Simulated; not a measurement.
# Run report: SiH4BrF, molecular dynamics (part 1 of 3)

System: SiH4BrF.
Method: RHF/def2-SVP.

It belongs to a series of runs on one base structure; here: dynamics from the highest image of the converged band. Figures and captions count atoms from 1; the log counts them from 0 in places.

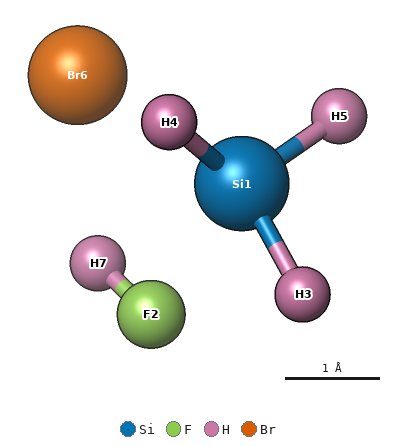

Fig. 1: The input geometry (ball-and-stick view, seen at a tilt; atoms are numbered from 1 in the order of the input).

**Input file**
```yaml
crystal:
  periodic: [false, false, false]
  atoms:
    - { symbol: Si, position_ang: [-0.09714, 0.0, -0.089122] }
    - { symbol: F, position_ang: [-0.216678, 0.0, 1.884219] }
    - { symbol: H, position_ang: [1.350855, 0.0, 0.200818] }
    - { symbol: H, position_ang: [-0.402353, 1.274455, -0.736262] }
    - { symbol: H, position_ang: [-0.402353, -1.274455, -0.736262] }
    - { symbol: Br, position_ang: [-2.69317, 0.0, 0.682609] }
    - { symbol: H, position_ang: [-1.170164, 0.0, 2.007299] }
basis:
  gaussian: { orbitals: def2-SVP }
hamiltonian:
  xc: hf
md:
  timestep: 0.5
  n_steps: 200
  ensemble: nve
  temperature: 100.0
  initial_velocities: maxwell_boltzmann
  seed: 2543
```

Launch command:
```bash
dft run input.yaml --threads 1 --pin off --max-ram 2048MiB --backend cpu --events-out ev --progress --plain --runs-dir out
```

**What the program printed**
```
Engine: dft, aarch64-unknown-linux-gnu
Functional definition: HF
  exchange = exact_x
  correlation = 0
862 factors; integrals over basis functions are off by at most 6.1e-4 eV
mean field evaluation 1: about -80615.2726 eV, gradient 2.2e1 eV
mean field evaluation 2: about -80615.2897 eV, gradient 2.2e1 eV
mean field evaluation 4: about -80616.5856 eV, gradient 2.1e0 eV
mean field evaluation 8: about -80616.6002 eV, gradient 1.2e-4 eV
mean field -80616.60016263 eV, -2962.6054120823 hartree, gradient 2.0e-5 eV, S^2 0.000000; 0 other end points of the search recorded, 0 dependent functions left out
the calculation of the forces begins
reference -80616.60016263 eV, -2962.6054120823 hartree; 31, 31 occupied and 53, 53 virtual orbitals, 862 factors
md step     0: t =     0.00 fs  T =   100.0 K  F+E_penalty+E_count = -80616.60016263 eV  E_kin = 0.064630 eV  conserved = -80616.53553263 eV  (33 SCF iters)
these checks for a lower state are left out or cut short: starts, cluster_reference, orbital_swaps, neighbouring_geometries, increment
862 factors; integrals over basis functions are off by at most 6.2e-4 eV
mean field evaluation 16: about -80616.5994 eV, gradient 1.5e-3 eV
mean field -80616.59943890 eV, -2962.6053854857 hartree, gradient 1.7e-5 eV, S^2 0.000000; 0 other end points of the search recorded, 0 dependent functions left out
the calculation of the forces begins
reference -80616.59943890 eV, -2962.6053854857 hartree; 31, 31 occupied and 53, 53 virtual orbitals, 862 factors
md step     1: t =     0.50 fs  T =    98.9 K  F+E_penalty+E_count = -80616.59943890 eV  E_kin = 0.063923 eV  conserved = -80616.53551625 eV  (26 SCF iters)
[... from here on the SCF iterations and repeated set-up lines of each step are left out, up to the last step ...]
md step     2: t =     1.00 fs  T =    95.7 K  F+E_penalty+E_count = -80616.59734916 eV  E_kin = 0.061865 eV  conserved = -80616.53548381 eV  (26 SCF iters)
md step     3: t =     1.50 fs  T =    91.2 K  F+E_penalty+E_count = -80616.59439061 eV  E_kin = 0.058945 eV  conserved = -80616.53544611 eV  (26 SCF iters)
md step     4: t =     2.00 fs  T =    86.2 K  F+E_penalty+E_count = -80616.59115136 eV  E_kin = 0.055738 eV  conserved = -80616.53541321 eV  (25 SCF iters)
md step     5: t =     2.50 fs  T =    81.6 K  F+E_penalty+E_count = -80616.58815047 eV  E_kin = 0.052758 eV  conserved = -80616.53539231 eV  (25 SCF iters)
md step     6: t =     3.00 fs  T =    77.9 K  F+E_penalty+E_count = -80616.58572128 eV  E_kin = 0.050334 eV  conserved = -80616.53538683 eV  (25 SCF iters)
md step     7: t =     3.50 fs  T =    75.1 K  F+E_penalty+E_count = -80616.58395345 eV  E_kin = 0.048557 eV  conserved = -80616.53539659 eV  (25 SCF iters)
md step     8: t =     4.00 fs  T =    73.2 K  F+E_penalty+E_count = -80616.58269523 eV  E_kin = 0.047277 eV  conserved = -80616.53541794 eV  (25 SCF iters)
md step     9: t =     4.50 fs  T =    71.4 K  F+E_penalty+E_count = -80616.58161302 eV  E_kin = 0.046169 eV  conserved = -80616.53544418 eV  (26 SCF iters)
md step    10: t =     5.00 fs  T =    69.4 K  F+E_penalty+E_count = -80616.58029871 eV  E_kin = 0.044832 eV  conserved = -80616.53546680 eV  (26 SCF iters)
md step    11: t =     5.50 fs  T =    66.4 K  F+E_penalty+E_count = -80616.57840475 eV  E_kin = 0.042927 eV  conserved = -80616.53547743 eV  (26 SCF iters)
md step    12: t =     6.00 fs  T =    62.4 K  F+E_penalty+E_count = -80616.57577360 eV  E_kin = 0.040303 eV  conserved = -80616.53547102 eV  (25 SCF iters)
md step    13: t =     6.50 fs  T =    57.4 K  F+E_penalty+E_count = -80616.57251511 eV  E_kin = 0.037067 eV  conserved = -80616.53544811 eV  (26 SCF iters)
md step    14: t =     7.00 fs  T =    52.0 K  F+E_penalty+E_count = -80616.56899267 eV  E_kin = 0.033576 eV  conserved = -80616.53541635 eV  (25 SCF iters)
md step    15: t =     7.50 fs  T =    46.9 K  F+E_penalty+E_count = -80616.56570475 eV  E_kin = 0.030317 eV  conserved = -80616.53538744 eV  (25 SCF iters)
md step    16: t =     8.00 fs  T =    42.9 K  F+E_penalty+E_count = -80616.56310292 eV  E_kin = 0.027731 eV  conserved = -80616.53537224 eV  (24 SCF iters)
md step    17: t =     8.50 fs  T =    40.3 K  F+E_penalty+E_count = -80616.56142605 eV  E_kin = 0.026051 eV  conserved = -80616.53537519 eV  (25 SCF iters)
md step    18: t =     9.00 fs  T =    39.1 K  F+E_penalty+E_count = -80616.56063190 eV  E_kin = 0.025240 eV  conserved = -80616.53539214 eV  (25 SCF iters)
md step    19: t =     9.50 fs  T =    38.7 K  F+E_penalty+E_count = -80616.56045705 eV  E_kin = 0.025043 eV  conserved = -80616.53541365 eV  (25 SCF iters)
md step    20: t =    10.00 fs  T =    38.9 K  F+E_penalty+E_count = -80616.56056294 eV  E_kin = 0.025133 eV  conserved = -80616.53542953 eV  (26 SCF iters)
md step    21: t =    10.50 fs  T =    39.1 K  F+E_penalty+E_count = -80616.56069033 eV  E_kin = 0.025256 eV  conserved = -80616.53543421 eV  (26 SCF iters)
md step    22: t =    11.00 fs  T =    39.2 K  F+E_penalty+E_count = -80616.56074991 eV  E_kin = 0.025322 eV  conserved = -80616.53542769 eV  (26 SCF iters)
md step    23: t =    11.50 fs  T =    39.3 K  F+E_penalty+E_count = -80616.56082678 eV  E_kin = 0.025412 eV  conserved = -80616.53541429 eV  (26 SCF iters)
md step    24: t =    12.00 fs  T =    39.8 K  F+E_penalty+E_count = -80616.56111749 eV  E_kin = 0.025718 eV  conserved = -80616.53539990 eV  (26 SCF iters)
md step    25: t =    12.50 fs  T =    40.9 K  F+E_penalty+E_count = -80616.56183988 eV  E_kin = 0.026450 eV  conserved = -80616.53538974 eV  (33 SCF iters)
md step    26: t =    13.00 fs  T =    43.0 K  F+E_penalty+E_count = -80616.56315090 eV  E_kin = 0.027764 eV  conserved = -80616.53538701 eV  (25 SCF iters)
md step    27: t =    13.50 fs  T =    46.0 K  F+E_penalty+E_count = -80616.56509306 eV  E_kin = 0.029700 eV  conserved = -80616.53539276 eV  (25 SCF iters)
md step    28: t =    14.00 fs  T =    49.8 K  F+E_penalty+E_count = -80616.56757488 eV  E_kin = 0.032169 eV  conserved = -80616.53540626 eV  (25 SCF iters)
md step    29: t =    14.50 fs  T =    54.1 K  F+E_penalty+E_count = -80616.57038199 eV  E_kin = 0.034957 eV  conserved = -80616.53542518 eV  (25 SCF iters)
md step    30: t =    15.00 fs  T =    58.4 K  F+E_penalty+E_count = -80616.57321468 eV  E_kin = 0.037769 eV  conserved = -80616.53544593 eV  (25 SCF iters)
md step    31: t =    15.50 fs  T =    62.3 K  F+E_penalty+E_count = -80616.57574657 eV  E_kin = 0.040283 eV  conserved = -80616.53546392 eV  (25 SCF iters)
md step    32: t =    16.00 fs  T =    65.3 K  F+E_penalty+E_count = -80616.57769830 eV  E_kin = 0.042224 eV  conserved = -80616.53547425 eV  (25 SCF iters)
md step    33: t =    16.50 fs  T =    67.2 K  F+E_penalty+E_count = -80616.57891457 eV  E_kin = 0.043441 eV  conserved = -80616.53547309 eV  (24 SCF iters)
md step    34: t =    17.00 fs  T =    68.0 K  F+E_penalty+E_count = -80616.57942339 eV  E_kin = 0.043964 eV  conserved = -80616.53545908 eV  (24 SCF iters)
md step    35: t =    17.50 fs  T =    68.1 K  F+E_penalty+E_count = -80616.57945211 eV  E_kin = 0.044017 eV  conserved = -80616.53543537 eV  (24 SCF iters)
md step    36: t =    18.00 fs  T =    68.0 K  F+E_penalty+E_count = -80616.57937651 eV  E_kin = 0.043967 eV  conserved = -80616.53540935 eV  (25 SCF iters)
md step    37: t =    18.50 fs  T =    68.4 K  F+E_penalty+E_count = -80616.57960422 eV  E_kin = 0.044214 eV  conserved = -80616.53539068 eV  (25 SCF iters)
md step    38: t =    19.00 fs  T =    69.7 K  F+E_penalty+E_count = -80616.58042526 eV  E_kin = 0.045038 eV  conserved = -80616.53538724 eV  (25 SCF iters)
md step    39: t =    19.50 fs  T =    71.9 K  F+E_penalty+E_count = -80616.58189094 eV  E_kin = 0.046489 eV  conserved = -80616.53540153 eV  (25 SCF iters)
md step    40: t =    20.00 fs  T =    74.8 K  F+E_penalty+E_count = -80616.58377772 eV  E_kin = 0.048349 eV  conserved = -80616.53542876 eV  (26 SCF iters)
md step    41: t =    20.50 fs  T =    77.7 K  F+E_penalty+E_count = -80616.58565881 eV  E_kin = 0.050199 eV  conserved = -80616.53545933 eV  (26 SCF iters)
md step    42: t =    21.00 fs  T =    79.8 K  F+E_penalty+E_count = -80616.58705127 eV  E_kin = 0.051568 eV  conserved = -80616.53548288 eV  (25 SCF iters)
md step    43: t =    21.50 fs  T =    80.6 K  F+E_penalty+E_count = -80616.58757605 eV  E_kin = 0.052084 eV  conserved = -80616.53549243 eV  (26 SCF iters)
md step    44: t =    22.00 fs  T =    79.8 K  F+E_penalty+E_count = -80616.58706928 eV  E_kin = 0.051583 eV  conserved = -80616.53548594 eV  (25 SCF iters)
md step    45: t =    22.50 fs  T =    77.6 K  F+E_penalty+E_count = -80616.58561564 eV  E_kin = 0.050149 eV  conserved = -80616.53546632 eV  (25 SCF iters)
md step    46: t =    23.00 fs  T =    74.4 K  F+E_penalty+E_count = -80616.58350740 eV  E_kin = 0.048068 eV  conserved = -80616.53543936 eV  (25 SCF iters)
md step    47: t =    23.50 fs  T =    70.8 K  F+E_penalty+E_count = -80616.58115644 eV  E_kin = 0.045745 eV  conserved = -80616.53541160 eV  (25 SCF iters)
md step    48: t =    24.00 fs  T =    67.5 K  F+E_penalty+E_count = -80616.57899158 eV  E_kin = 0.043603 eV  conserved = -80616.53538894 eV  (26 SCF iters)
md step    49: t =    24.50 fs  T =    65.0 K  F+E_penalty+E_count = -80616.57736621 eV  E_kin = 0.041991 eV  conserved = -80616.53537536 eV  (26 SCF iters)
md step    50: t =    25.00 fs  T =    63.6 K  F+E_penalty+E_count = -80616.57649351 eV  E_kin = 0.041121 eV  conserved = -80616.53537268 eV  (26 SCF iters)
md step    51: t =    25.50 fs  T =    63.5 K  F+E_penalty+E_count = -80616.57641609 eV  E_kin = 0.041036 eV  conserved = -80616.53538050 eV  (25 SCF iters)
md step    52: t =    26.00 fs  T =    64.4 K  F+E_penalty+E_count = -80616.57701105 eV  E_kin = 0.041615 eV  conserved = -80616.53539647 eV  (33 SCF iters)
md step    53: t =    26.50 fs  T =    65.9 K  F+E_penalty+E_count = -80616.57802644 eV  E_kin = 0.042610 eV  conserved = -80616.53541681 eV  (25 SCF iters)
md step    54: t =    27.00 fs  T =    67.6 K  F+E_penalty+E_count = -80616.57914085 eV  E_kin = 0.043704 eV  conserved = -80616.53543707 eV  (25 SCF iters)
md step    55: t =    27.50 fs  T =    69.0 K  F+E_penalty+E_count = -80616.58003471 eV  E_kin = 0.044582 eV  conserved = -80616.53545268 eV  (25 SCF iters)
md step    56: t =    28.00 fs  T =    69.6 K  F+E_penalty+E_count = -80616.58046090 eV  E_kin = 0.045001 eV  conserved = -80616.53546021 eV  (25 SCF iters)
md step    57: t =    28.50 fs  T =    69.4 K  F+E_penalty+E_count = -80616.58029950 eV  E_kin = 0.044842 eV  conserved = -80616.53545789 eV  (25 SCF iters)
md step    58: t =    29.00 fs  T =    68.3 K  F+E_penalty+E_count = -80616.57958583 eV  E_kin = 0.044140 eV  conserved = -80616.53544612 eV  (25 SCF iters)
md step    59: t =    29.50 fs  T =    66.7 K  F+E_penalty+E_count = -80616.57850413 eV  E_kin = 0.043077 eV  conserved = -80616.53542754 eV  (25 SCF iters)
md step    60: t =    30.00 fs  T =    64.9 K  F+E_penalty+E_count = -80616.57734697 eV  E_kin = 0.041941 eV  conserved = -80616.53540620 eV  (25 SCF iters)
md step    61: t =    30.50 fs  T =    63.5 K  F+E_penalty+E_count = -80616.57645028 eV  E_kin = 0.041063 eV  conserved = -80616.53538683 eV  (25 SCF iters)
md step    62: t =    31.00 fs  T =    63.0 K  F+E_penalty+E_count = -80616.57611980 eV  E_kin = 0.040746 eV  conserved = -80616.53537337 eV  (25 SCF iters)
md step    63: t =    31.50 fs  T =    63.7 K  F+E_penalty+E_count = -80616.57656904 eV  E_kin = 0.041201 eV  conserved = -80616.53536798 eV  (25 SCF iters)
md step    64: t =    32.00 fs  T =    65.8 K  F+E_penalty+E_count = -80616.57788405 eV  E_kin = 0.042513 eV  conserved = -80616.53537068 eV  (25 SCF iters)
md step    65: t =    32.50 fs  T =    69.1 K  F+E_penalty+E_count = -80616.58002136 eV  E_kin = 0.044642 eV  conserved = -80616.53537960 eV  (25 SCF iters)
md step    66: t =    33.00 fs  T =    73.4 K  F+E_penalty+E_count = -80616.58283503 eV  E_kin = 0.047443 eV  conserved = -80616.53539197 eV  (25 SCF iters)
md step    67: t =    33.50 fs  T =    78.5 K  F+E_penalty+E_count = -80616.58612048 eV  E_kin = 0.050716 eV  conserved = -80616.53540442 eV  (25 SCF iters)
md step    68: t =    34.00 fs  T =    83.9 K  F+E_penalty+E_count = -80616.58966399 eV  E_kin = 0.054249 eV  conserved = -80616.53541455 eV  (26 SCF iters)
md step    69: t =    34.50 fs  T =    89.5 K  F+E_penalty+E_count = -80616.59328422 eV  E_kin = 0.057864 eV  conserved = -80616.53542029 eV  (32 SCF iters)
md step    70: t =    35.00 fs  T =    95.1 K  F+E_penalty+E_count = -80616.59686371 eV  E_kin = 0.061443 eV  conserved = -80616.53542074 eV  (32 SCF iters)
md step    71: t =    35.50 fs  T =   100.5 K  F+E_penalty+E_count = -80616.60036611 eV  E_kin = 0.064950 eV  conserved = -80616.53541568 eV  (32 SCF iters)
md step    72: t =    36.00 fs  T =   105.9 K  F+E_penalty+E_count = -80616.60384201 eV  E_kin = 0.068436 eV  conserved = -80616.53540592 eV  (32 SCF iters)
md step    73: t =    36.50 fs  T =   111.4 K  F+E_penalty+E_count = -80616.60742173 eV  E_kin = 0.072030 eV  conserved = -80616.53539164 eV  (33 SCF iters)
md step    74: t =    37.00 fs  T =   117.5 K  F+E_penalty+E_count = -80616.61130313 eV  E_kin = 0.075929 eV  conserved = -80616.53537453 eV  (33 SCF iters)
md step    75: t =    37.50 fs  T =   124.4 K  F+E_penalty+E_count = -80616.61572911 eV  E_kin = 0.080373 eV  conserved = -80616.53535629 eV  (33 SCF iters)
md step    76: t =    38.00 fs  T =   132.5 K  F+E_penalty+E_count = -80616.62096299 eV  E_kin = 0.085625 eV  conserved = -80616.53533830 eV  (33 SCF iters)
md step    77: t =    38.50 fs  T =   142.3 K  F+E_penalty+E_count = -80616.62726567 eV  E_kin = 0.091944 eV  conserved = -80616.53532163 eV  (33 SCF iters)
md step    78: t =    39.00 fs  T =   154.1 K  F+E_penalty+E_count = -80616.63487947 eV  E_kin = 0.099573 eV  conserved = -80616.53530649 eV  (33 SCF iters)
md step    79: t =    39.50 fs  T =   168.2 K  F+E_penalty+E_count = -80616.64402439 eV  E_kin = 0.108732 eV  conserved = -80616.53529215 eV  (33 SCF iters)
md step    80: t =    40.00 fs  T =   185.1 K  F+E_penalty+E_count = -80616.65491025 eV  E_kin = 0.119633 eV  conserved = -80616.53527686 eV  (33 SCF iters)
md step    81: t =    40.50 fs  T =   205.0 K  F+E_penalty+E_count = -80616.66776472 eV  E_kin = 0.132507 eV  conserved = -80616.53525791 eV  (33 SCF iters)
md step    82: t =    41.00 fs  T =   228.4 K  F+E_penalty+E_count = -80616.68287509 eV  E_kin = 0.147642 eV  conserved = -80616.53523292 eV  (33 SCF iters)
md step    83: t =    41.50 fs  T =   256.0 K  F+E_penalty+E_count = -80616.70063300 eV  E_kin = 0.165433 eV  conserved = -80616.53519953 eV  (33 SCF iters)
md step    84: t =    42.00 fs  T =   288.4 K  F+E_penalty+E_count = -80616.72157407 eV  E_kin = 0.186416 eV  conserved = -80616.53515763 eV  (33 SCF iters)
md step    85: t =    42.50 fs  T =   326.9 K  F+E_penalty+E_count = -80616.74639088 eV  E_kin = 0.211281 eV  conserved = -80616.53510946 eV  (35 SCF iters)
md step    86: t =    43.00 fs  T =   372.6 K  F+E_penalty+E_count = -80616.77590109 eV  E_kin = 0.240837 eV  conserved = -80616.53506385 eV  (35 SCF iters)
md step    87: t =    43.50 fs  T =   426.9 K  F+E_penalty+E_count = -80616.81093125 eV  E_kin = 0.275893 eV  conserved = -80616.53503861 eV  (34 SCF iters)
md step    88: t =    44.00 fs  T =   490.5 K  F+E_penalty+E_count = -80616.85207691 eV  E_kin = 0.317015 eV  conserved = -80616.53506237 eV  (33 SCF iters)
md step    89: t =    44.50 fs  T =   563.4 K  F+E_penalty+E_count = -80616.89930310 eV  E_kin = 0.364126 eV  conserved = -80616.53517711 eV  (33 SCF iters)
md step    90: t =    45.00 fs  T =   643.6 K  F+E_penalty+E_count = -80616.95137684 eV  E_kin = 0.415948 eV  conserved = -80616.53542902 eV  (32 SCF iters)
md step    91: t =    45.50 fs  T =   726.3 K  F+E_penalty+E_count = -80617.00525030 eV  E_kin = 0.469402 eV  conserved = -80616.53584811 eV  (32 SCF iters)
md step    92: t =    46.00 fs  T =   803.5 K  F+E_penalty+E_count = -80617.05571546 eV  E_kin = 0.519308 eV  conserved = -80616.53640697 eV  (32 SCF iters)
md step    93: t =    46.50 fs  T =   864.9 K  F+E_penalty+E_count = -80617.09592941 eV  E_kin = 0.558960 eV  conserved = -80616.53696954 eV  (32 SCF iters)
md step    94: t =    47.00 fs  T =   900.9 K  F+E_penalty+E_count = -80617.11951370 eV  E_kin = 0.582241 eV  conserved = -80616.53727221 eV  (32 SCF iters)
md step    95: t =    47.50 fs  T =   908.9 K  F+E_penalty+E_count = -80617.12440763 eV  E_kin = 0.587407 eV  conserved = -80616.53700087 eV  (32 SCF iters)
md step    96: t =    48.00 fs  T =   899.1 K  F+E_penalty+E_count = -80617.11714769 eV  E_kin = 0.581116 eV  conserved = -80616.53603177 eV  (33 SCF iters)
md step    97: t =    48.50 fs  T =   896.6 K  F+E_penalty+E_count = -80617.11414597 eV  E_kin = 0.579455 eV  conserved = -80616.53469084 eV  (32 SCF iters)
md step    98: t =    49.00 fs  T =   932.5 K  F+E_penalty+E_count = -80617.13639882 eV  E_kin = 0.602659 eV  conserved = -80616.53373974 eV  (34 SCF iters)
md step    99: t =    49.50 fs  T =  1028.0 K  F+E_penalty+E_count = -80617.19829005 eV  E_kin = 0.664426 eV  conserved = -80616.53386415 eV  (33 SCF iters)
md step   100: t =    50.00 fs  T =  1180.2 K  F+E_penalty+E_count = -80617.29784409 eV  E_kin = 0.762772 eV  conserved = -80616.53507189 eV  (33 SCF iters)
md step   101: t =    50.50 fs  T =  1361.7 K  F+E_penalty+E_count = -80617.41671818 eV  E_kin = 0.880036 eV  conserved = -80616.53668186 eV  (33 SCF iters)
md step   102: t =    51.00 fs  T =  1535.1 K  F+E_penalty+E_count = -80617.53006557 eV  E_kin = 0.992154 eV  conserved = -80616.53791129 eV  (33 SCF iters)
md step   103: t =    51.50 fs  T =  1670.7 K  F+E_penalty+E_count = -80617.61816148 eV  E_kin = 1.079774 eV  conserved = -80616.53838749 eV  (33 SCF iters)
md step   104: t =    52.00 fs  T =  1755.0 K  F+E_penalty+E_count = -80617.67240233 eV  E_kin = 1.134225 eV  conserved = -80616.53817780 eV  (33 SCF iters)
md step   105: t =    52.50 fs  T =  1790.5 K  F+E_penalty+E_count = -80617.69475159 eV  E_kin = 1.157181 eV  conserved = -80616.53757097 eV  (33 SCF iters)
md step   106: t =    53.00 fs  T =  1790.1 K  F+E_penalty+E_count = -80617.69376985 eV  E_kin = 1.156935 eV  conserved = -80616.53683522 eV  (33 SCF iters)
md step   107: t =    53.50 fs  T =  1770.6 K  F+E_penalty+E_count = -80617.68049776 eV  E_kin = 1.144346 eV  conserved = -80616.53615148 eV  (34 SCF iters)
md step   108: t =    54.00 fs  T =  1748.3 K  F+E_penalty+E_count = -80617.66554765 eV  E_kin = 1.129936 eV  conserved = -80616.53561192 eV  (33 SCF iters)
```

The run behind this (7 atoms in its input) took 5.3 min (wall time) on one thread of Arm Neoverse V1, with a peak memory of 0.16 GiB. The host was shared, so the time is rough. The program was a development build.
